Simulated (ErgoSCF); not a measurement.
# UB3P86(VWN5)/MIDI run of CH2NO (SMILES [NH]C=O)

What is the vertical ionisation energy of CH2NO at UB3P86(VWN5)/MIDI? 

The calculation is run with ErgoSCF 3.8.

9 further runs of the same task are left out: 5 that didn't finish, 4 set aside as unsound or not needed.

## (1) Starting point

CH2NO: 5 atoms, total charge 0, spin state doublet. SMILES: `[NH]C=O`. The coordinates come from a GFN2-xTB relaxation.

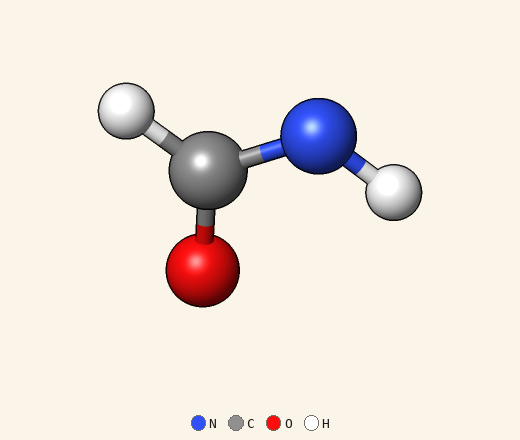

The structure, seen from a chosen angle (nitrogen blue, carbon grey, oxygen red, hydrogen white).

## (2) A single-point energy at UB3P86(VWN5)/MIDI

The input, input.ego:

```
set_nthreads(1)
molecule_inline Angstrom
N       -0.692170       0.521270      -0.310490
C        0.378250       0.047220       0.229380
O        0.568680      -1.171090       0.121450
H       -1.307920      -0.128300      -0.787250
H        1.053160       0.730900       0.746910
EOF
scf.max_number_of_iterations = 80
tmpdir = "."
scf.use_diagonalization = 1
spin_polarization = 1
scf.output_mulliken_pop = 1
basis = "MIDI"
run "B3P86"
```

On the command line:

```sh
ergo input.ego
```

Output:

```text
[...]
INDF Weighted mixed functional:
[...]
INSC Energy   1 =       -106.68688446607
[...]
INDE E_LUMO =         -0.16814946682
[...]
INSC Energy  53 =       -168.14911757978  ( diff     -0.000000000024926 )
[...]
RESC CONVERGED after  53 iterations.
RESC FINAL ENERGY:       -168.14911757978
RESC FINAL <S2> =          0.75504905299
[...]
INSC SCF: dipole_moment_x [atomic units] =      -0.05414331
INSC SCF: dipole_moment_y [atomic units] =       0.29426914
INSC SCF: dipole_moment_z [atomic units] =       0.02069317
[...]
```

Run time: 31 s. Hardware: 1 thread of Intel Xeon at 2.50GHz (Skylake/Cascade Lake), shared host; peak memory 0.27 GiB.

## (3) The singlet cation, same level

The input, job.ego:

```
# single point, CH2NO
set_nthreads(1)
molecule_inline Angstrom
N  -0.692170 0.521270 -0.310490
C  0.378250 0.047220 0.229380
O  0.568680 -1.171090 0.121450
H  -1.307920 -0.128300 -0.787250
H  1.053160 0.730900 0.746910
EOF
charge = 1
basis = "MIDI"
scf.use_diagonalization = 1
scf.output_mulliken_pop = 1
tmpdir = "."
scf.max_number_of_iterations = 80
scf.force_unrestricted = 1
run "B3P86"
```

On the command line:

```sh
ergo job.ego
```

Output:

```text
[...]
INDF Weighted mixed functional:
[...]
INSC Energy   1 =       -103.81300309213
[...]
INDE E_LUMO =         -0.57515667986
[...]
INSC Energy  32 =       -167.70258154863  ( diff     -0.000000000020577 )
[...]
RESC CONVERGED after  32 iterations.
RESC FINAL ENERGY:       -167.70258154863
RESC FINAL <S2> =          0.00000000000
[...]
INSC SCF: dipole_moment_x [atomic units] =      -0.11692511
INSC SCF: dipole_moment_y [atomic units] =       0.17638331
INSC SCF: dipole_moment_z [atomic units] =      -0.03724484
[...]
```

Run time: 17 s. Hardware: 1 thread of Intel Xeon at 2.50GHz (Skylake/Cascade Lake), shared host; peak memory 0.27 GiB.

## (4) Results

Level: UB3P86(VWN5)/MIDI.

| quantity | value |
| --- | --- |
| doublet CH2NO: total energy | -168.14912 Eh |
| doublet CH2NO: dipole moment | 0.76 D |
| doublet CH2NO: ⟨S²⟩ | 0.755 |
| singlet cation: total energy | -167.70258 Eh |
| vertical ionisation energy (to the singlet cation) | 12.151 eV |

What this shows: The vertical ionisation energy comes to 12.15 eV (280 kcal/mol). Only the singlet of the ionised species was computed; a triplet could lie lower.
